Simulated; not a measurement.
**C₃H₉AlS: density, localisation and related maps**

Input

```
crystal:
  periodic: [false, false, false]
  atoms:
    - { symbol: C, position_ang: [0.4428, 1.8028, 0.1748] }
    - { symbol: C, position_ang: [0.9872, 0.929, 1.2238] }
    - { symbol: S, position_ang: [1.7558, -0.5199, 0.4446] }
    - { symbol: Al, position_ang: [-0.027, -1.7563, 0.1779] }
    - { symbol: C, position_ang: [-1.1757, -1.578, -1.4984] }
    - { symbol: H, position_ang: [1.1808, 2.1812, -0.5551] }
    - { symbol: H, position_ang: [-0.0053, 2.7528, 0.6523] }
    - { symbol: H, position_ang: [-0.377, 1.345, -0.3963] }
    - { symbol: H, position_ang: [1.7706, 1.5117, 1.8274] }
    - { symbol: H, position_ang: [0.2105, 0.6214, 1.972] }
    - { symbol: H, position_ang: [-0.5891, -2.7644, 1.3537] }
    - { symbol: H, position_ang: [-2.1786, -1.2137, -1.2033] }
    - { symbol: H, position_ang: [-1.2902, -2.5233, -2.0141] }
    - { symbol: H, position_ang: [-0.7178, -0.8177, -2.1305] }
basis:
  gaussian:
    orbitals: def2-SVPD
hamiltonian:
  xc: pbe0
output:
  orbitals: {}
```

Launched as:

```sh
python energy_c3h9als.py
```

Level of theory: SCF PBE0, Gaussian basis.

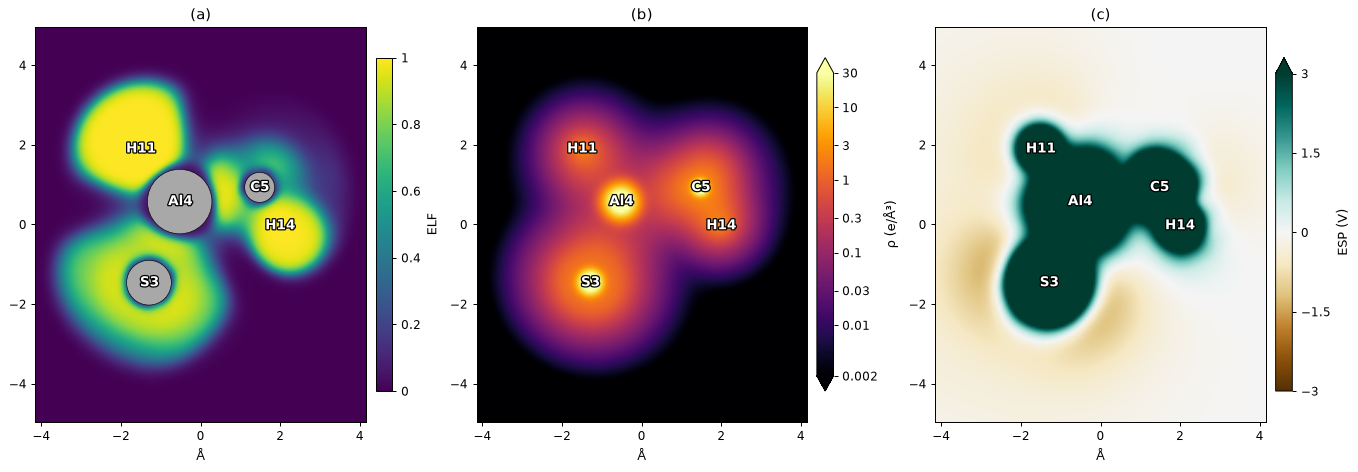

Figure 1. (a) ELF; (b) electron density; (c) electrostatic potential on the plane of atoms C5, Al4 and H11. Grey discs cover the atomic cores in the ELF map.

Q: Read the bonding off the picture.

A: Atoms in the plane: S, Al, C and H.
C–Al (2.04 Å): ρ is about 0.64 e/Å³ halfway; the ELF peaks at about 0.95 between the atoms (a polar covalent bond).
Al–S (2.19 Å): ρ at the midpoint is about 0.68 e/Å³; the ELF peaks at about 0.90 in the valence shell of S, 1.0 Å from its nucleus, and is about 0.90 at the midpoint.
C–H (1.09 Å): the density is about 1.9 e/Å³ at the midpoint; the ELF climbs to about 1 towards the hydrogen, as it does in any bond to H (a covalent bond by its length).
Al–H (1.65 Å): ρ at the midpoint is about 0.5 e/Å³; the ELF climbs to about 1 towards the hydrogen.
The ELF also peaks beside S3, away from the bonds: lone-pair regions.
In this plane, outside the dense part of the molecule, the potential is most negative (−1.3 V) near S3.

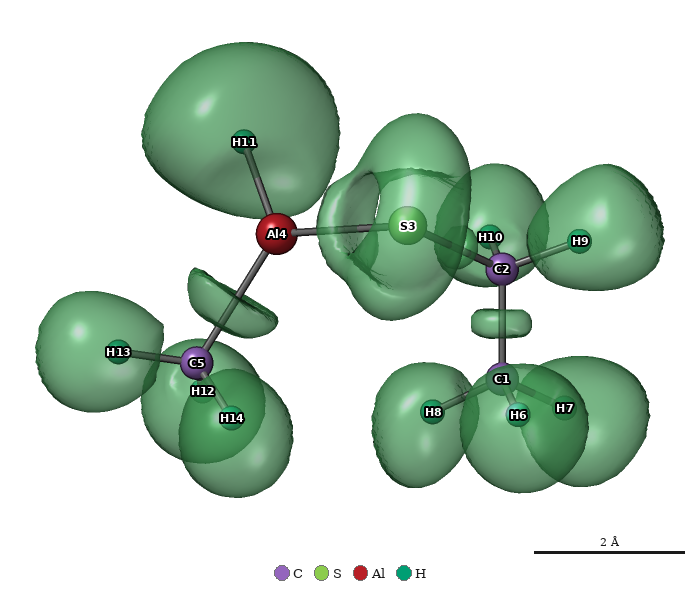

Figure 2. Isosurface of the electron localisation function at 0.85 (green), seen across its widest extent. Core shells and regions of very low density are left out.

Q: Where are the electrons localised?

A: The ELF exceeds this value in one region between bonded Al–C atoms (shared pairs), one region between bonded C–C atoms (shared pairs), one region between bonded C–S atoms (shared pairs), nine regions around hydrogen nuclei and one region on S in which the atom's valence shell and bonds are merged. Profiles from the grid: C–C (1.47 Å): the ELF peaks at about 0.95 between the atoms (a shared electron pair). C–S (1.82 Å): the ELF peaks at about 0.90 between the atoms; a shared electron pair.

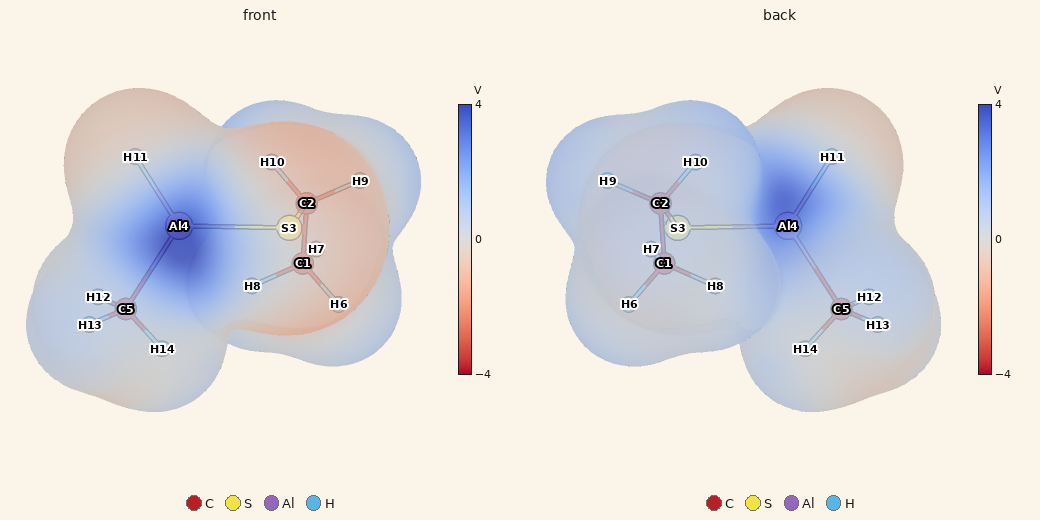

Figure 3. The molecular electrostatic potential painted on the density surface at 0.002 e/bohr³, seen from the front and from behind; the colour scale runs from red (negative) to blue (positive).

Q: Describe the electrostatic potential map.

A: The most negative region (about −1.1 V, or −25 kcal/mol for a unit charge) lies over S3, the most positive (about +3.7 V, or +85 kcal/mol for a unit charge) over Al4.

The run behind this (14 atoms in its input) took 7.8 s of wall time on one thread of Arm Neoverse V2. The host was shared, so the time is rough. The program was a development build.
